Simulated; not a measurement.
Ti₂AlN₃: single-point calculation

System: Ti₂AlN₃ (P4/mmm, 6 atoms in the cell).
Method: DFT, PBEsol, plane waves, PAW, no spin polarisation.

The structure was made by a generator, so it may or may not be a known phase. Figures and captions count atoms from 1; the log counts them from 0 in places.

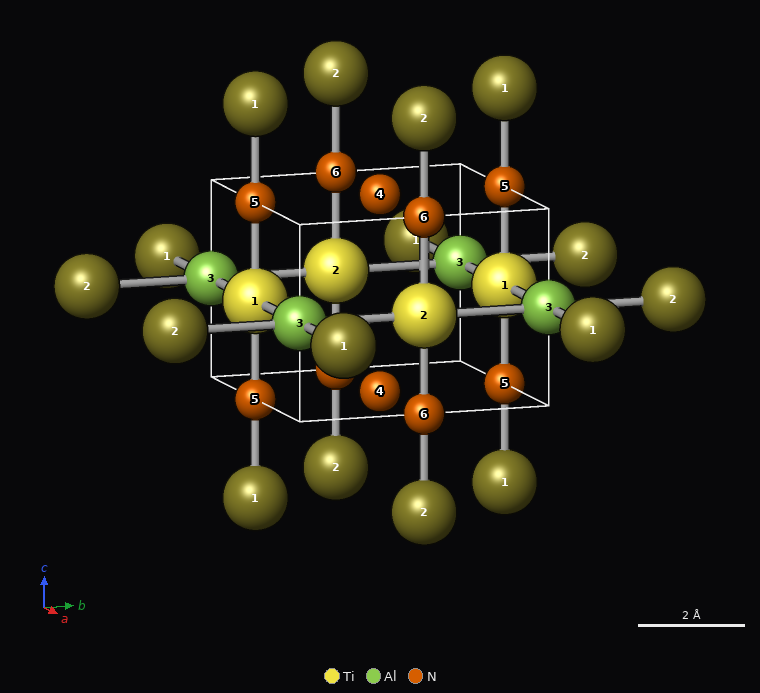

**Figure 1.** The structure (ball-and-stick view of the cell of the calculation, seen slightly off an axis; neighbours outside the cell are drawn fainter; atoms are numbered from 1 in the order of the input).

Input file:
```yaml
crystal:
  lattice:
    - [5.0075035268, 0.0, 0.0]
    - [0.0, 5.0075035268, 0.0]
    - [0.0, 0.0, 3.7957554302]
  atoms:
    - { symbol: Ti, position: [0.5, 0.0, 0.5] }
    - { symbol: Ti, position: [0.0, 0.5, 0.5] }
    - { symbol: Al, position: [0.0, 0.0, 0.5] }
    - { symbol: "N", position: [0.5, 0.5, 0.0] }
    - { symbol: "N", position: [0.5, 0.0, 0.0] }
    - { symbol: "N", position: [0.0, 0.5, 0.0] }
kpoints:
  mp_grid: { grid: [8, 8, 10] }
hamiltonian:
  xc: pbesol
scf:
  occupations: { method: gaussian, width: 0.1 }
output:
  forces: true
  eigenvalues: true
  stress: true
```

Command:
```bash
dft run input.yaml --threads 1 --pin off --max-ram 2560MiB --backend cpu --events-out ev --progress --plain --runs-dir out
```

What the program printed:
```
Engine: dft, aarch64-unknown-linux-gnu
Pseudopotentials: kind: paw
Pseudopotential: Ti, paw, valence charge 12, recommended cutoff 420 eV (normal), Ti.paw
Pseudopotential: Al, paw, valence charge 3, recommended cutoff 420 eV (normal), Al.paw
Pseudopotential: N, paw, valence charge 5, recommended cutoff 420 eV (normal), N.paw
Functional definition: PBEsol
  exchange = pbesol_x
  correlation = pbesol_c
Crystal: 6 atoms, lattice volume = 95.179 Å³
Basis set: ecut = 420 eV, 1897 PW (Γ), exchange–correlation on 72×72×54 points (8 copies of the dense FFT grid, shifted against one another)
Bands: 27, of which v1, the nominal top of the filled ones, is band 21 counted from 1 (20 counted from 0)
Symmetry: 16 space group operations
Space group: P4/mmm (ITA 123), of the structure as read, at distance tolerance 4.6e-5 Å
k-points: 90 of 640
Non-local potential: Ti, projectors of the file, l = 0: 3, l = 1: 2, l = 2: 3, l = 3: 1
Non-local potential: Al, projectors of the file, l = 0: 2, l = 1: 2, l = 2: 1
Non-local potential: N, projectors of the file, l = 0: 2, l = 1: 2, l = 2: 1
PAW form: soft (Blöchl's): semilocal exchange-correlation on the pseudo side does not see the compensation charge
PAW frozen core: Ti, regenerated for the run's functional, and the local potential with it (the file was generated under x = pbe(κ = 0.804, μ = 0.2195149727645171), c = pbe(β = 0.06672455060314922))
PAW frozen core: Al, regenerated for the run's functional, and the local potential with it (the file was generated under x = pbe(κ = 0.804, μ = 0.2195149727645171), c = pbe(β = 0.06672455060314922))
PAW frozen core: N, regenerated for the run's functional, and the local potential with it (the file was generated under x = pbe(κ = 0.804, μ = 0.2195149727645171), c = pbe(β = 0.06672455060314922))
PAW one-centre angular grid: Ti, 590 points (default); XC on 64 Gauss nodes
PAW one-centre angular grid: Al, 110 points (default); XC on 64 Gauss nodes
PAW one-centre angular grid: N, 110 points (default); XC on 64 Gauss nodes
Initial density: superposition of atomic densities (neutral atoms: chi_scale 0, normalization atom), corrected by the library's trained network
Initial wavefunctions: pseudopotential atomic-orbital guess
Functional: x = pbesol(κ = 0.804, μ = 0.12345679012345678), c = pbesol(β = 0.046)
SCF iter   1: F=—  HF=-6601.188689 eV  |F-HF|=—  |Δ(HF+E_count)|=         —  Δρ=3.00e-2  dr2=1.49e0  ethr=1.77e-3  ⟨swp⟩=5.0  Hψ=10359  notcnv=0
preconditioner: auto → Kerker (q_TF=auto, 2.381 Å⁻¹)  [metal: Δε(μ)=0.002 eV  Ē_g=5.897 eV  σ=0.100 eV  W_gap=0.01  n_scr=18 (ndim 8)  ℏωp=19.4 eV  f_vac=0.000  D(μ)=5.29/eV (n_scr^D=46)]
SCF iter   2: F=—  HF=-6601.070356 eV  |F-HF|=—  |Δ(HF+E_count)|=   1.18e-1  Δρ=1.02e-2  dr2=1.77e-1  ethr=1.77e-3  ⟨swp⟩=1.4  Hψ=3187  notcnv=0  defer=8
SCF iter   3: F=—  HF=-6601.056855 eV  |F-HF|=—  |Δ(HF+E_count)|=   1.35e-2  Δρ=2.23e-3  dr2=2.73e-3  ethr=4.21e-4  ⟨swp⟩=1.4  Hψ=2412  notcnv=0  defer=39
SCF iter   4: F=—  HF=-6601.056397 eV  |F-HF|=—  |Δ(HF+E_count)|=   4.59e-4  Δρ=7.70e-4  dr2=9.63e-4  ethr=6.50e-6  ⟨swp⟩=2.3  Hψ=3411  notcnv=0  defer=39
SCF iter   5: F=—  HF=-6601.056319 eV  |F-HF|=—  |Δ(HF+E_count)|=   7.73e-5  Δρ=1.72e-4  dr2=6.15e-5  ethr=2.29e-6  ⟨swp⟩=1.4  Hψ=2426  notcnv=0  defer=39
SCF iter   6: F=—  HF=-6601.056267 eV  |F-HF|=—  |Δ(HF+E_count)|=   5.24e-5  Δρ=5.89e-5  dr2=1.06e-5  ethr=1.46e-7  ⟨swp⟩=1.3  Hψ=2533  notcnv=0  defer=65
SCF iter   7: F=—  HF=-6601.056266 eV  |F-HF|=—  |Δ(HF+E_count)|=   1.41e-6  Δρ=1.80e-5  dr2=6.87e-7  ethr=2.53e-8  ⟨swp⟩=2.2  Hψ=3053  notcnv=0  defer=65
SCF iter   8: F=-6601.056265 eV  HF=-6601.056265 eV  |F-HF|=4.45e-8  |Δ(HF+E_count)|=   7.47e-8  Δρ=7.41e-6  dr2=6.75e-8  ethr=2.38e-10  ⟨swp⟩=7.1  Hψ=8827  notcnv=0
SCF 1 converged in 8 iterations: F = -6601.056265 eV  dr2 = 6.75e-8
  greatest PAW one-centre occupation: 0.999 electrons in one spin orbital (limit 2), on the Ti atom at site 0 (counted from 0), in its partial waves of l = 0
SCF converged after 8 iterations
Free energy (F): -6601.056265 eV
Harris-Foulkes:  -6601.056265 eV  (|F-HF|=4.45e-8)
Internal energy: -6601.021940 eV  (E = F + TS)
E sigma→0 (E₀):  -6601.039103 eV
Entropy (-TS):   -0.034326 eV (-5.721 meV/atom)
Fermi energy:    6.402572 eV
--- Per-component energies (eV) ---
  E_band       = -470.394008
  E_kinetic    = 930.556017
  E_local      = -3052.532420  (includes V_loc(G=0)·N_el)
  E_nonlocal   = 169.107123
  E_hartree    = 1183.003835
  E_xc         = -401.482190
  E_vxc        = -486.885222  (∫ρ·V_xc dr)
  E_paw        = -2862.895730  (= ΣΔE_a)
  E_vpaw       = -396.642857  (= ΣTr[D̂ρ^β])
  E_aug_tail   = 0.000455  (compensation charges beyond the density's cutoff)
  E_ewald      = -2567.161234
  E_core_change = 0.382204  (= ΣΔE_core)
  E_smearing   = -0.034326  (= −TS)
  E_closure    = 0.000000  (closes the sum)
  Σ components = -6601.056265   (vs F -6601.056265, Δ=0.00e0)
--- Forces (eV/Å), atoms counted from 1 ---
  atom   1  Ti     0.00000000    -0.00000000    -0.00000000
  atom   2  Ti     0.00000000     0.00000000     0.00000000
  atom   3  Al     0.00000000     0.00000000     0.00000000
  atom   4  N      0.00000000    -0.00000000    -0.00000000
  atom   5  N     -0.00000000    -0.00000000    -0.00000000
  atom   6  N     -0.00000000     0.00000000     0.00000000
  max |Σ_I F_I| component: 1.74e-28 eV/Å
--- Stress (GPa, compression-positive) ---
       -2.938476       0.000000       0.000000
        0.000000      -2.938476      -0.000000
        0.000000      -0.000000      -4.566203
  P = ⅓ Tr σ = -3.4811 GPa (-34.811 kbar)
--- Band table (eV; the first three rows and the last of 90) ---
  k-point 0: bands = ["-50.0576", "-50.0509", "-26.5824", "-26.5824", "-26.4460", "-26.4460", "-26.3613", "-26.3525", "-7.4750", "-6.4792", "-4.9186", "1.1380", "2.8244", "2.8244", "4.9505", "5.0380", "5.0380", "6.0617", "6.1225", "6.6835", "6.9571", "7.4455", "7.4455", "7.6314", "8.1617", "8.1617", "8.4714"]
  k-point 1: bands = ["-50.0575", "-50.0508", "-26.5820", "-26.5820", "-26.4456", "-26.4456", "-26.3671", "-26.3580", "-7.3975", "-6.3797", "-4.8819", "1.1693", "2.7782", "2.7782", "4.6369", "4.9019", "4.9019", "5.5814", "6.0791", "6.1411", "7.4438", "7.4438", "7.4606", "7.6434", "8.0561", "8.0561", "8.6856"]
  k-point 2: bands = ["-50.0572", "-50.0505", "-26.5809", "-26.5809", "-26.4444", "-26.4444", "-26.3822", "-26.3724", "-7.1893", "-6.1031", "-4.7739", "1.2362", "2.6599", "2.6599", "3.9017", "4.5388", "4.5980", "4.5980", "5.3280", "6.1906", "7.4418", "7.4418", "7.6622", "8.0071", "8.0149", "8.0149", "8.6911"]
  k-point 89: bands = ["-50.0528", "-50.0528", "-26.5994", "-26.5497", "-26.4797", "-26.4172", "-26.4154", "-26.4154", "-5.7290", "-5.4652", "-5.4652", "2.1396", "2.1396", "2.2085", "3.2523", "4.2150", "4.4486", "4.4493", "4.4956", "4.7917", "4.7917", "5.9199", "5.9199", "7.4578", "7.4578", "9.3025", "9.3025"]
```

Summary:

```json
{"quantity": "outcome", "value": "converged"}
{"quantity": "space group (tolerance 0.01 Å)", "value": "P4/mmm (123)"}
{"quantity": "electrons treated", "value": "42"}
{"quantity": "free energy", "value": "−6601.0563 eV"}
{"quantity": "Fermi energy", "value": "6.403 eV"}
{"quantity": "gap on the k-point mesh", "value": "none (metallic)"}
{"quantity": "pressure", "value": "−3.48 GPa"}
{"quantity": "largest force (length of the vector)", "value": "under 0.001 eV/Å"}
{"quantity": "hardware", "value": "1 thread of Arm Neoverse V1, 24 GiB of memory available, shared host"}
{"quantity": "wall time", "value": "13 s"}
{"quantity": "peak memory", "value": "0.45 GiB"}
```

Settings chosen away from the usual ones: hamiltonian.xc set to pbesol (from pbe); basis.ecutwfc removed.
